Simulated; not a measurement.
# TiBr2: a trial structure relaxed, part 2 of 3

Where does this trial cell of TiBr2 go when cell and atoms are let free?

DFT PBE, scalar-relativistic, plane waves, PAW. Earlier steps stand in the parts before.

## (3) A loose first relaxation

Contents of input.yaml:

```yaml
crystal:
  lattice:
    - [4.25016151, 0.0, 0.0]
    - [0.0, 4.25016151, 0.0]
    - [0.0, 0.0, 4.65181048]
  atoms:
    - { symbol: Ti, position: [0.0, 0.0, 0.26928896], spin: 1.0 }
    - { symbol: Br, position: [0.5, 0.5, 0.42923373] }
    - { symbol: Br, position: [0.5, 0.5, 0.0348137] }
basis:
  ecutwfc: 420
kpoints:
  mp_grid: { grid: [4, 4, 4] }
hamiltonian:
  xc: pbe
scf:
  occupations: { method: gaussian, width: 0.1 }
  lower_state_search: "off"
output:
  forces: true
  stress: true
  eigenvalues: true
  populations: true
magnetization:
  spin_polarized: true
relax:
  adjacent_minimum: "off"
  f_tol: 0.04
  max_steps: 70
  cell: { stress_tol: 0.4 }
```

Started as:

```sh
> dft run input.yaml --threads 1 --pin off --max-ram 2560MiB --backend cpu --events-out ev --progress --plain --runs-dir out
```

The program printed:

```text
Warning: RAYON_NUM_THREADS=1 ignored (pool sized by the plan → 1); use --threads N
Engine: dft, aarch64-unknown-linux-gnu
Pseudopotentials: kind: paw
Pseudopotential: Ti, paw, valence charge 12, recommended cutoff 420 eV (normal), Ti.paw
Pseudopotential: Br, paw, valence charge 7, recommended cutoff 420 eV (normal), Br.paw
Functional definition: PBE
  parameter kappa = 0.804
  parameter beta = 0.06672455060314922
  exchange = pbe_x(kappa = kappa, mu = beta*pi^2/3)
  correlation = pbe_c(beta = beta)
Crystal: 3 atoms, lattice volume = 84.030 Å³
Basis set: ecut = 420 eV, 1655 PW (Γ), exchange–correlation on 60×60×64 points (8 copies of the dense FFT grid, shifted against one another)
Bands: 18, of which v1, the nominal top of the filled ones, is band 13 counted from 1 (12 counted from 0)
Symmetry: 8 space group operations
Space group: P4mm (ITA 99), of the structure as read, at distance tolerance 4.4e-5 Å
Magnetic group: BNS 99.163 (UNI 823), of the structure as read, at distance tolerance 4.4e-5 Å
k-points: 18 of 64 (time reversal used)
Non-local potential: Ti, projectors of the file, l = 0: 3, l = 1: 2, l = 2: 3, l = 3: 1
Non-local potential: Br, projectors of the file, l = 0: 2, l = 1: 2, l = 2: 2
PAW form: soft (Blöchl's): semilocal exchange-correlation on the pseudo side does not see the compensation charge
PAW one-centre angular grid: Ti, 590 points (default); XC on 64 Gauss nodes
PAW one-centre angular grid: Br, 110 points (default); XC on 64 Gauss nodes
Initial density: superposition of atomic densities (chi_scale 0.1, normalization cell, long waves kept (reshape's long-wave potential 0.00 eV rms))
Starting moments: Σ|m| = 1 μB on 1 of 3 sites
Initial wavefunctions: pseudopotential atomic-orbital guess
Functional: x = pbe(κ = 0.804, μ = 0.2195149727645171), c = pbe(β = 0.06672455060314922)
SCF iter   1: F=—  HF=-8070.413067 eV  |F-HF|=—  |Δ(HF+E_count)|=         —  Δρ=1.91e-1 (↑1.91e-1 ↓1.35e-1)  dr2=1.74e2  dr2_m=7.59e-1  M=1.852 μB ∫|m|=2.145 μB  β_m=1.00  ethr=3.10e-3  ⟨swp⟩=5.9  Hψ=3512  notcnv=0
preconditioner: auto → Kerker (q_TF=auto, 2.244 Å⁻¹)  [metal: Δε(μ)=0.002 eV  Ē_g=5.354 eV  σ=0.100 eV  W_gap=0.01  n_scr=18 (ndim 8)  ℏωp=16.2 eV  f_vac=0.002  D(μ)=8.06/eV (n_scr^D=90)]
spin=Collinear: Kerker preconditioning applied to the charge; magnetization (m = ρ↑ − ρ↓) channel mixes plain (no charge-response kernel on spin).
SCF iter   2: F=—  HF=-8059.703520 eV  |F-HF|=—  |Δ(HF+E_count)|=    1.07e1  Δρ=8.51e-2 (↑8.51e-2 ↓3.26e-2)  dr2=1.13e1  dr2_m=6.23e-1  M=1.048 μB ∫|m|=1.053 μB  β_m=0.30  ethr=3.10e-3  ⟨swp⟩=4.4  Hψ=2005  notcnv=0  defer=1
SCF iter   3: F=—  HF=-8057.815599 eV  |F-HF|=—  |Δ(HF+E_count)|=    1.89e0  Δρ=2.88e-2 (↑2.88e-2 ↓2.27e-2)  dr2=1.60e0  dr2_m=3.07e-2  M=1.762 μB ∫|m|=1.781 μB  β_m=1.00  ethr=3.10e-3  ⟨swp⟩=3.3  Hψ=1743  notcnv=0  defer=13
SCF iter   4: F=—  HF=-8058.612441 eV  |F-HF|=—  |Δ(HF+E_count)|=   7.97e-1  Δρ=9.07e-2 (↑9.07e-2 ↓1.44e-2)  dr2=9.65e0  dr2_m=1.80e0  M=3.552 μB ∫|m|=3.566 μB  β_m=1.00  ethr=3.10e-3  ⟨swp⟩=3.3  Hψ=1729  notcnv=1  defer=12
SCF iter   5: F=—  HF=-8057.355022 eV  |F-HF|=—  |Δ(HF+E_count)|=    1.26e0  Δρ=2.72e-2 (↑2.72e-2 ↓1.90e-2)  dr2=1.05e-1  dr2_m=3.94e-1  M=2.779 μB ∫|m|=2.837 μB  β_m=0.30  ethr=3.10e-3  ⟨swp⟩=7.5  Hψ=6535  notcnv=0  defer=2
automatic band count: the SCF goes on with 22 bands, as 18 were too few: the levels above may hold too much charge
SCF iter   6: F=—  HF=-8057.495709 eV  |F-HF|=—  |Δ(HF+E_count)|=   1.41e-1  Δρ=1.37e-2 (↑1.30e-2 ↓1.37e-2)  dr2=2.46e-2  dr2_m=1.31e-1  M=2.840 μB ∫|m|=2.930 μB  β_m=1.00  ethr=4.03e-4  ⟨swp⟩=2.1  Hψ=1442  notcnv=0  defer=58
SCF iter   7: F=—  HF=-8057.638714 eV  |F-HF|=—  |Δ(HF+E_count)|=   1.43e-1  Δρ=7.70e-3 (↑7.70e-3 ↓1.71e-3)  dr2=7.05e-2  dr2_m=1.42e-2  M=2.739 μB ∫|m|=2.813 μB  β_m=0.30  ethr=9.48e-5  ⟨swp⟩=2.4  Hψ=1311  notcnv=0  defer=58
SCF iter   8: F=—  HF=-8057.636765 eV  |F-HF|=—  |Δ(HF+E_count)|=   1.95e-3  Δρ=2.09e-3 (↑2.09e-3 ↓8.13e-4)  dr2=2.95e-3  dr2_m=9.01e-4  M=2.766 μB ∫|m|=2.890 μB  β_m=1.00  ethr=9.48e-5  ⟨swp⟩=1.8  Hψ=783  notcnv=0  defer=58
SCF iter   9: F=—  HF=-8057.641690 eV  |F-HF|=—  |Δ(HF+E_count)|=   4.93e-3  Δρ=1.04e-3 (↑1.04e-3 ↓3.87e-4)  dr2=1.86e-3  dr2_m=1.79e-4  M=2.760 μB ∫|m|=2.900 μB  β_m=1.00  ethr=1.13e-5  ⟨swp⟩=2.1  Hψ=1257  notcnv=0  defer=66
SCF iter  10: F=—  HF=-8057.643306 eV  |F-HF|=—  |Δ(HF+E_count)|=   1.62e-3  Δρ=7.70e-4 (↑7.70e-4 ↓3.82e-4)  dr2=1.24e-3  dr2_m=4.81e-5  M=2.755 μB ∫|m|=2.899 μB  β_m=1.00  ethr=7.17e-6  ⟨swp⟩=1.3  Hψ=774  notcnv=0  defer=66
SCF iter  11: F=—  HF=-8057.644329 eV  |F-HF|=—  |Δ(HF+E_count)|=   1.02e-3  Δρ=3.60e-4 (↑2.08e-4 ↓3.60e-4)  dr2=1.78e-4  dr2_m=2.46e-5  M=2.750 μB ∫|m|=2.890 μB  β_m=0.30  ethr=4.78e-6  ⟨swp⟩=1.8  Hψ=807  notcnv=0  defer=69
SCF iter  12: F=—  HF=-8057.644927 eV  |F-HF|=—  |Δ(HF+E_count)|=   5.97e-4  Δρ=3.34e-4 (↑3.34e-4 ↓2.22e-4)  dr2=1.80e-4  dr2_m=2.82e-5  M=2.750 μB ∫|m|=2.890 μB  β_m=0.30  ethr=6.83e-7  ⟨swp⟩=2.6  Hψ=1180  notcnv=0  defer=69
SCF iter  13: F=—  HF=-8057.645457 eV  |F-HF|=—  |Δ(HF+E_count)|=   5.30e-4  Δρ=1.17e-3 (↑1.17e-3 ↓1.24e-4)  dr2=1.92e-3  dr2_m=2.75e-4  M=2.744 μB ∫|m|=2.872 μB  β_m=0.30  ethr=6.83e-7  ⟨swp⟩=2.2  Hψ=1163  notcnv=0  defer=69
SCF iter  14: F=—  HF=-8057.645423 eV  |F-HF|=—  |Δ(HF+E_count)|=   3.37e-5  Δρ=3.50e-4 (↑3.50e-4 ↓2.70e-4)  dr2=2.60e-4  dr2_m=3.31e-5  M=2.746 μB ∫|m|=2.879 μB  β_m=0.30  ethr=6.83e-7  ⟨swp⟩=2.0  Hψ=1161  notcnv=0  defer=70
SCF iter  15: F=—  HF=-8057.645527 eV  |F-HF|=—  |Δ(HF+E_count)|=   1.04e-4  Δρ=2.55e-4 (↑2.55e-4 ↓1.02e-4)  dr2=9.78e-6  dr2_m=2.35e-5  M=2.748 μB ∫|m|=2.882 μB  β_m=1.00  ethr=6.83e-7  ⟨swp⟩=1.7  Hψ=772  notcnv=0  defer=70
SCF iter  16: F=—  HF=-8057.645605 eV  |F-HF|=—  |Δ(HF+E_count)|=   7.74e-5  Δρ=1.92e-4 (↑1.92e-4 ↓2.26e-5)  dr2=2.05e-5  dr2_m=7.30e-6  M=2.749 μB ∫|m|=2.883 μB  β_m=1.00  ethr=3.76e-8  ⟨swp⟩=2.1  Hψ=1261  notcnv=0  defer=80
SCF iter  17: F=—  HF=-8057.645656 eV  |F-HF|=—  |Δ(HF+E_count)|=   5.16e-5  Δρ=1.00e-4 (↑1.00e-4 ↓8.02e-5)  dr2=1.09e-5  dr2_m=2.02e-6  M=2.748 μB ∫|m|=2.881 μB  β_m=0.30  ethr=3.76e-8  ⟨swp⟩=2.0  Hψ=1196  notcnv=0  defer=80
Mixer restart at iter 17: flushing history
spin-set hold released at iteration 17 (site moments' squared step at or under half its running peak, from the soft ceiling on): the magnetisation degrees of freedom join the quasi-Newton model from the next iteration; the mixer history was flushed
SCF iter  18: F=—  HF=-8057.645686 eV  |F-HF|=—  |Δ(HF+E_count)|=   2.94e-5  Δρ=5.91e-5 (↑4.49e-5 ↓5.91e-5)  dr2=3.20e-6  dr2_m=1.36e-6  M=2.749 μB ∫|m|=2.882 μB  β_m=0.62  ethr=3.76e-8  ⟨swp⟩=1.6  Hψ=770  notcnv=0  defer=80
SCF iter  19: F=—  HF=-8057.645723 eV  |F-HF|=—  |Δ(HF+E_count)|=   3.70e-5  Δρ=1.06e-4 (↑1.06e-4 ↓2.35e-5)  dr2=6.52e-6  dr2_m=2.90e-6  M=2.749 μB ∫|m|=2.881 μB  β_m=0.77  ethr=1.23e-8  ⟨swp⟩=2.1  Hψ=1166  notcnv=0  defer=80
SCF iter  20: F=—  HF=-8057.645734 eV  |F-HF|=—  |Δ(HF+E_count)|=   1.12e-5  Δρ=8.95e-5 (↑8.95e-5 ↓1.20e-5)  dr2=3.49e-6  dr2_m=1.77e-6  M=2.749 μB ∫|m|=2.882 μB  β_m=0.89  ethr=1.23e-8  ⟨swp⟩=2.0  Hψ=1168  notcnv=0  defer=80
SCF iter  21: F=—  HF=-8057.645737 eV  |F-HF|=—  |Δ(HF+E_count)|=   3.45e-6  Δρ=5.62e-5 (↑5.62e-5 ↓4.01e-6)  dr2=1.23e-6  dr2_m=6.34e-7  M=2.750 μB ∫|m|=2.882 μB  β_m=0.93  ethr=1.23e-8  ⟨swp⟩=2.3  Hψ=1167  notcnv=0  defer=80
SCF iter  22: F=—  HF=-8057.645738 eV  |F-HF|=—  |Δ(HF+E_count)|=   1.17e-6  Δρ=1.92e-5 (↑1.92e-5 ↓2.16e-6)  dr2=2.94e-7  dr2_m=8.20e-8  M=2.750 μB ∫|m|=2.882 μB  β_m=0.96  ethr=4.72e-9  ⟨swp⟩=2.0  Hψ=1177  notcnv=0  defer=80
iter 23 did not close the SCF: its close was put off until two iterations running show no level that it waits for move by more than its bar (scf_convergence_deferred on its scf_iter line)
SCF iter  23: F=-8057.645738 eV  HF=-8057.645738 eV  |F-HF|=1.49e-8  |Δ(HF+E_count)|=   5.66e-8  Δρ=4.11e-6 (↑4.11e-6 ↓4.91e-7)  dr2=2.06e-8  dr2_m=3.53e-9  M=2.750 μB ∫|m|=2.882 μB  β_m=0.98  ethr=3.85e-10  ⟨swp⟩=8.8  Hψ=3773  notcnv=0
iter 24 did not close the SCF: its close was put off until two iterations running show no level that it waits for move by more than its bar (scf_convergence_deferred on its scf_iter line)
SCF iter  24: F=-8057.645738 eV  HF=-8057.645738 eV  |F-HF|=5.28e-11  |Δ(HF+E_count)|=  4.18e-11  Δρ=4.49e-7 (↑4.49e-7 ↓1.87e-7)  dr2=3.29e-10  dr2_m=4.04e-11  M=2.750 μB ∫|m|=2.882 μB  β_m=0.99  ethr=7.92e-11  ⟨swp⟩=1.8  Hψ=2095  notcnv=0
SCF iter  25: F=-8057.645738 eV  HF=-8057.645738 eV  |F-HF|=2.36e-11  |Δ(HF+E_count)|=  1.46e-10  Δρ=8.94e-8 (↑8.94e-8 ↓7.10e-8)  dr2=3.60e-11  dr2_m=1.02e-12  M=2.750 μB ∫|m|=2.882 μB  ethr=1.27e-12  ⟨swp⟩=1.0  Hψ=2121  notcnv=0
SCF 1 converged in 25 iterations: F = -8057.645738 eV  dr2 = 3.60e-11
relax step   1: F+E_penalty+E_count = -8057.64573849 eV  Δ(F+E_penalty+E_count) = +0.000e0 eV  max|allowed force component| = 2.377e1 eV/Å  Δτ_max = 0.0000 Å  P = +27.895 GPa  Ω = 84.030 Å³  (25 SCF iters, dr2 threshold 1.00e-7 eV, accepted)
[... from here on, the SCF cycles and remarks between the steps are left out, and one step in 2 is shown ...]
relax step   2: F+E_penalty+E_count = -8062.66430910 eV  Δ(F+E_penalty+E_count) = -5.019e0 eV  max|allowed force component| = 3.018e0 eV/Å  Δτ_max = 0.1966 Å  P = +8.940 GPa  Ω = 85.680 Å³  energy of the carried Pulay correction = -2.208e-4 eV  (14 SCF iters, dr2 threshold 3.00e-7 eV, accepted)
relax step   4: F+E_penalty+E_count = -8064.76494312 eV  Δ(F+E_penalty+E_count) = -1.087e0 eV  max|allowed force component| = 1.260e0 eV/Å  Δτ_max = 0.0369 Å  P = +4.385 GPa  Ω = 87.155 Å³  energy of the carried Pulay correction = -4.145e-4 eV  (10 SCF iters, dr2 threshold 3.00e-7 eV, accepted)
relax step   6: F+E_penalty+E_count = -8066.39179714 eV  Δ(F+E_penalty+E_count) = -7.978e-1 eV  max|allowed force component| = 2.670e-1 eV/Å  Δτ_max = 0.0214 Å  P = +0.605 GPa  Ω = 83.798 Å³  energy of the carried Pulay correction = +3.129e-5 eV  (11 SCF iters, dr2 threshold 3.00e-7 eV, accepted)
relax step   8: F+E_penalty+E_count = -8067.83364317 eV  Δ(F+E_penalty+E_count) = -6.568e-1 eV  max|allowed force component| = 4.513e-1 eV/Å  Δτ_max = 0.0116 Å  P = -2.830 GPa  Ω = 73.809 Å³  energy of the carried Pulay correction = +1.470e-3 eV  (15 SCF iters, dr2 threshold 3.00e-7 eV, accepted)
relax step  10: F+E_penalty+E_count = -8068.08008339 eV  Δ(F+E_penalty+E_count) = -1.299e-2 eV  max|allowed force component| = 2.264e-2 eV/Å  Δτ_max = 0.0191 Å  P = +0.405 GPa  Ω = 68.153 Å³  energy of the carried Pulay correction = +2.369e-3 eV  (8 SCF iters, dr2 threshold 3.00e-7 eV, accepted)
relax step  12: F+E_penalty+E_count = -8068.31505146 eV  Δ(F+E_penalty+E_count) = -2.345e-1 eV  max|allowed force component| = 9.065e-3 eV/Å  Δτ_max = 0.0000 Å  P = +3.326 GPa  Ω = 68.549 Å³  stress off target by 9.29e0 GPa  SCF on the basis re-selected at this cell (its energy is not comparable with the rows above)  (8 SCF iters)
relax step  14: F+E_penalty+E_count = -8068.48381506 eV  Δ(F+E_penalty+E_count) = -5.845e-2 eV  max|allowed force component| = 7.163e-2 eV/Å  Δτ_max = 0.0289 Å  P = +1.099 GPa  Ω = 73.610 Å³  energy of the carried Pulay correction = -5.118e-4 eV  (8 SCF iters, dr2 threshold 3.00e-7 eV, accepted)
relax step  16: F+E_penalty+E_count = -8068.51966168 eV  Δ(F+E_penalty+E_count) = -8.302e-3 eV  max|allowed force component| = 4.716e-2 eV/Å  Δτ_max = 0.0310 Å  P = +0.138 GPa  Ω = 78.653 Å³  energy of the carried Pulay correction = -9.857e-4 eV  (8 SCF iters, dr2 threshold 3.00e-7 eV, accepted)
relax step  18: F+E_penalty+E_count = -8068.52795589 eV  Δ(F+E_penalty+E_count) = -8.073e-3 eV  max|allowed force component| = 1.413e-2 eV/Å  Δτ_max = 0.0000 Å  P = +0.177 GPa  Ω = 78.777 Å³  stress off target by 4.26e-1 GPa  SCF on the basis re-selected at this cell (its energy is not comparable with the rows above)  (7 SCF iters)
relax step  20: F+E_penalty+E_count = -8068.53374897 eV  Δ(F+E_penalty+E_count) = -2.272e-3 eV  max|allowed force component| = 9.690e-3 eV/Å  Δτ_max = 0.0244 Å  P = +0.062 GPa  Ω = 82.343 Å³  energy of the carried Pulay correction = -4.138e-4 eV  (10 SCF iters, accepted)
relax step  22: F+E_penalty+E_count = -8068.53469458 eV  Δ(F+E_penalty+E_count) = -5.048e-4 eV  max|allowed force component| = 6.342e-3 eV/Å  Δτ_max = 0.0000 Å  P = +0.020 GPa  Ω = 83.662 Å³  stress off target by 8.17e-2 GPa  SCF on the basis re-selected at this cell (its energy is not comparable with the rows above)  (6 SCF iters)
[... 1 line left out ...]
SCF converged after 6 iterations
Magnetization: 1.1250 μB (13.5625 up, 12.4375 down)
Absolute magnetization: 1.1825 μB (∫|ρ↑−ρ↓|, with the PAW one-centre terms)
Spin contamination: 0.0081 ħ² per cell (⟨S²⟩ above its minimum at these occupations)
Per-site moments (μB) at R_I (Å): [(0.9273248437552284, 1.1655481264112766), (-0.008040811336778522, 1.1655481264112766), (-0.008042888059974917, 1.1655713545959605)]
Free energy (F): -8068.534695 eV
Harris-Foulkes:  -8068.534695 eV  (|F-HF|=5.31e-8)
Internal energy: -8068.534630 eV  (E = F + TS)
E sigma→0 (E₀):  -8068.534662 eV
Entropy (-TS):   -0.000065 eV (-0.022 meV/atom)
Fermi energy:    6.615724 eV
--- Per-component energies (eV) ---
  E_band       = -275.023290
  E_kinetic    = 539.409432
  E_local      = -2561.641721  (includes V_loc(G=0)·N_el)
  E_nonlocal   = 152.215239
  E_hartree    = 1059.731230
  E_xc         = -626.075980
  E_vxc        = -328.669957  (∫ρ·V_xc dr)
  E_paw        = -5542.308990  (= ΣΔE_a)
  E_vpaw       = -195.799131  (= ΣTr[D̂ρ^β])
  E_aug_tail   = 0.000113  (compensation charges beyond the density's cutoff)
  E_ewald      = -1089.863952
  E_smearing   = -0.000065  (= −TS)
  E_closure    = -0.000000  (closes the sum)
  Σ components = -8068.534695   (vs F -8068.534695, Δ=0.00e0)
--- Forces (eV/Å), atoms counted from 1 ---
  atom   1  Ti    -0.00000000    -0.00000000    -0.00036605
  atom   2  Br     0.00000000     0.00000000     0.00634262
  atom   3  Br    -0.00000000    -0.00000000    -0.00597411
  max |Σ_I F_I| component: 2.46e-6 eV/Å
--- Stress (GPa, compression-positive) ---
       -0.010793       0.000000       0.000000
        0.000000      -0.010793       0.000000
        0.000000       0.000000       0.081697
  P = ⅓ Tr σ = 0.0200 GPa (0.200 kbar)
--- Band table (eV; the first three rows and the last of 36) ---
  k-point 0 ↑: bands = ["-51.6316", "-28.0319", "-27.8031", "-27.8031", "-10.8803", "-10.2544", "-0.4320", "2.8097", "3.2769", "3.2769", "3.4533", "3.4533", "4.5599", "5.7673", "7.2123", "8.0297", "8.0297", "8.3286", "10.8734", "11.7222", "13.0628", "13.8746"]
  k-point 1 ↑: bands = ["-51.6316", "-28.0319", "-27.8031", "-27.8031", "-10.8741", "-10.2629", "-0.3518", "2.5913", "3.2720", "3.2720", "3.4590", "3.4590", "4.5601", "5.8116", "7.2123", "8.0253", "8.0253", "8.6907", "10.5551", "11.9728", "13.0231", "13.9248"]
  k-point 2 ↑: bands = ["-51.6316", "-28.0319", "-27.8031", "-27.8031", "-10.8676", "-10.2715", "-0.2631", "2.3782", "3.2674", "3.2674", "3.4645", "3.4645", "4.5602", "5.8461", "7.2124", "8.0208", "8.0208", "9.1808", "10.1556", "12.2241", "12.9873", "13.9712"]
  k-point 17 ↓: bands = ["-50.7477", "-27.1384", "-27.1384", "-26.9363", "-9.6155", "-9.1125", "0.4009", "0.4009", "0.4116", "0.4116", "1.1624", "3.7098", "7.0559", "8.0505", "8.0505", "8.6278", "8.7406", "9.9108", "10.5520", "11.0217", "11.0217", "14.6655"]
--- Relaxed structure (19 steps of the walk, 19 accepted, 3 SCFs on fresh bases) ---
  F+E_penalty+E_count = -8068.53469458 eV   max|allowed force component| = 6.342e-3 eV/Å   (the final SCF, on the basis selected at the relaxed cell)
  cell:  # Å, volume = 83.6620 Å³
    - [3.293438658817054, 1.7753823498537616e-33, 3.4433073469532167e-32]
    - [1.7753823498537616e-33, 3.293438658817054, 0.0]
    - [3.76870694554334e-32, 0.0, 7.713103880189046]
  atoms:
    - { symbol: Ti, position: [4.068844423509224e-34, 2.635549485807631e-82, 0.24444976044832406] }
    - { symbol: Br, position: [0.5, 0.5, 0.45190853981545326] }
    - { symbol: Br, position: [0.5, 0.5, 0.03697808973622273] }
--- Löwdin populations: 3 sites ---
  site symbol       q [e]    m [muB]
     0     Ti     11.4096     1.1377
     1     Br      7.2130    -0.0173
     2     Br      7.2130    -0.0173
  spilling = 0.006320 (of n_electrons = 26.000000)
```

Wall time 2.5 min (1 thread of Arm Neoverse V2, shared host); peak memory 0.38 GiB.

Step by step:

```csv
step,E - E(step 1) (eV/cell),largest force component (eV/Å),pressure (GPa),volume (Å³)
1,0.0000,23.7698,27.90,84.03
2,-5.0186,3.0181,8.94,85.68
3,-6.0319,2.9047,7.87,85.71
4,-7.1192,1.2595,4.39,87.16
5,-7.9482,0.1920,1.46,86.69
6,-8.7461,0.2670,0.60,83.80
7,-9.5311,0.4738,-0.90,79.88
8,-10.1879,0.4513,-2.83,73.81
9,-10.4214,0.2330,1.59,66.78
10,-10.4343,0.0226,0.41,68.15
11,-10.4348,0.0103,-0.03,68.55
12,-10.6693,0.0091,3.33,68.55
13,-10.7796,0.0649,2.03,71.01
14,-10.8381,0.0716,1.10,73.61
15,-10.8656,0.0497,0.59,76.02
16,-10.8739,0.0472,0.14,78.65
17,-10.8741,0.0138,-0.02,78.78
18,-10.8822,0.0141,0.18,78.78
19,-10.8857,0.0069,0.13,80.29
20,-10.8880,0.0097,0.06,82.34
21,-10.8885,0.0064,0.03,83.66
22,-10.8890,0.0063,0.02,83.66
```

Step 1 is the start. Steps 12, 18, 22 each repeat the geometry before them on a plane-wave basis chosen anew, so the energy can jump there without any move.

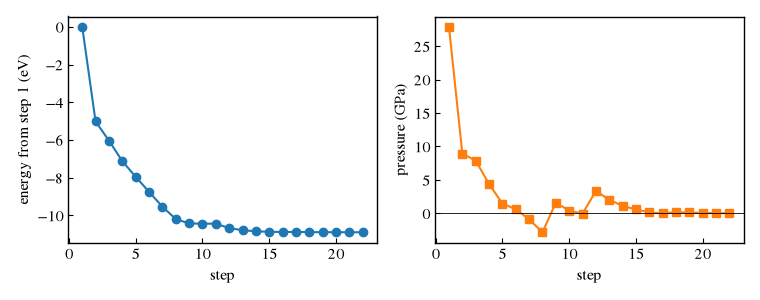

Energy and pressure along the relaxation.

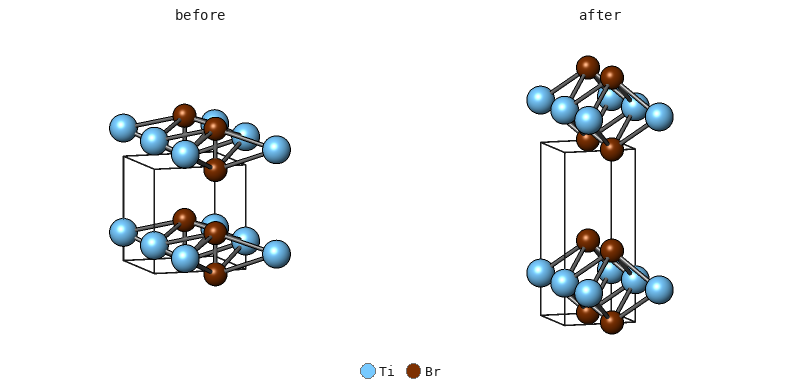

Before and after, at one scale.

|  | before | after | change |
| --- | --- | --- | --- |
| a (Å) | 4.250 | 3.293 | -22.5 % |
| b (Å) | 4.250 | 3.293 | -22.5 % |
| c (Å) | 4.652 | 7.713 | +65.8 % |
| volume (Å³/atom) | 28.01 | 27.89 | -0.4 % |
| shortest distance (Å) | 1.835 | 2.826 | +54.0 % |
| space group (0.01 Å) | P4mm | P4/mmm | changed |

Per atom:

| atom | moment in the atom's sphere (μB) | Löwdin electrons |
| --- | --- | --- |
| Ti1 | 0.93 | 11.41 |
| Br2 | -0.01 | 7.21 |
| Br3 | -0.01 | 7.21 |

The Löwdin counts miss 0.16 of the 26 electrons, which the atomic orbitals do not span, so they are no charges.

(Continued in part 3 of 3.)
